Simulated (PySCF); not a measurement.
C5H9NOSi2

```
atom    x (Å)    y (Å)    z (Å)
   O  -4.3375   0.3959   0.2205
   C  -3.3918  -0.2364   0.6209
   C  -2.0331  -0.1761   0.0807
   C  -1.0097  -0.9124   0.5551
  Si   0.5399  -0.5511  -0.4697
   N   1.8342   0.0146   0.5240
  Si   3.4997   0.2384   0.0830
   C  -0.4536   0.7110  -1.4654
   C  -1.7169   0.7238  -1.0322
   H  -3.4983  -0.9442   1.4699
   H  -1.1421  -1.6075   1.3672
   H   1.0008  -1.6934  -1.2544
   H   1.5452   0.5179   1.3481
   H   4.2034   0.4593   1.3456
   H   3.6745   1.3818  -0.8184
   H   3.9109  -0.9924  -0.5849
   H  -0.1257   1.3348  -2.2804
   H  -2.5086   1.3424  -1.4281
```

Geometry: GFN2-xTB.

Method: PBE0/pcSseg-1, SCF density, gas phase, non-relativistic in PySCF.

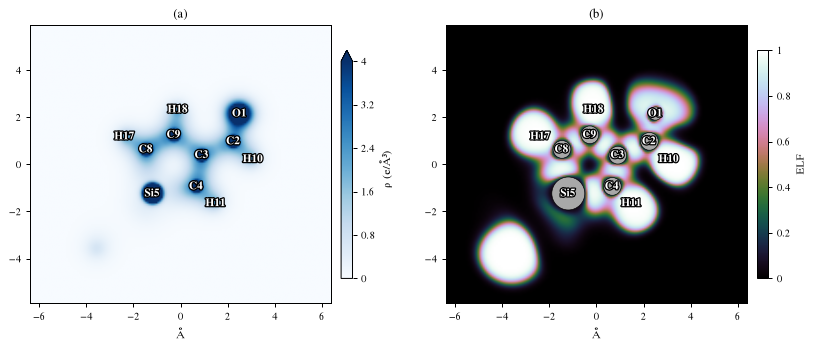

Figure 1. (a) electron density; (b) ELF on the plane of atoms C9, C8 and H17. Grey discs cover the atomic cores in the ELF map.

**What do the fields say about this system?**

- The plane passes through O, C, Si and H nuclei.
- C–O (1.21 Å): ρ at the midpoint is about 3.3 e/Å³; the ELF peaks at about 0.85 between the atoms (a short, multiple covalent bond).
- C–C (1.34 Å): the density is about 2.3 e/Å³ at the midpoint; the ELF peaks at about 0.95 between the atoms; a short, multiple covalent bond.
- C–Si (1.89 Å): ρ is about 0.93 e/Å³ halfway; the ELF peaks at about 0.95 between the atoms, as expected for a covalent bond.
- C–C (1.46 Å): ρ at the midpoint is about 1.9 e/Å³; the ELF peaks at about 0.95 between the atoms: a shared electron pair.
- C–H (1.08 Å): ρ at the midpoint is about 2 e/Å³; the ELF climbs to about 1 towards the hydrogen, as it does in any bond to H; an ordinary covalent bond to hydrogen.
- The ELF also peaks beside O1, away from the bonds: lone-pair regions.

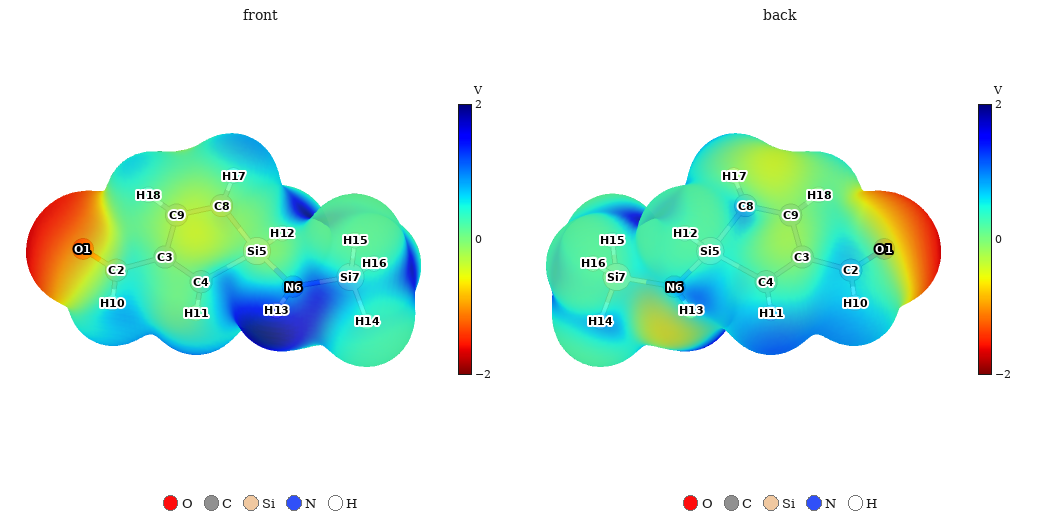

Figure 2. The electrostatic potential painted on the density surface at 0.002 e/bohr³, seen from the front and from behind; the colour scale runs from red (negative) to blue (positive).

**Describe the electrostatic potential map.**

The most negative region (about −1.6 V, or −37 kcal/mol for a unit charge) lies over O1, the most positive (about +1.9 V, or +44 kcal/mol for a unit charge) over Si5, Si7 and H13. O1 is a likely acceptor of a hydrogen bond.

**What dipole moment does the calculation give?**

Its dipole moment is 3.28 D.

Timing: the PBE0/pcSseg-1 NMR shielding run behind this (18 atoms in its input) took 1.7 min of wall time on one thread of Arm Neoverse N1, with a peak memory of 0.93 GiB. The host was shared with other jobs.
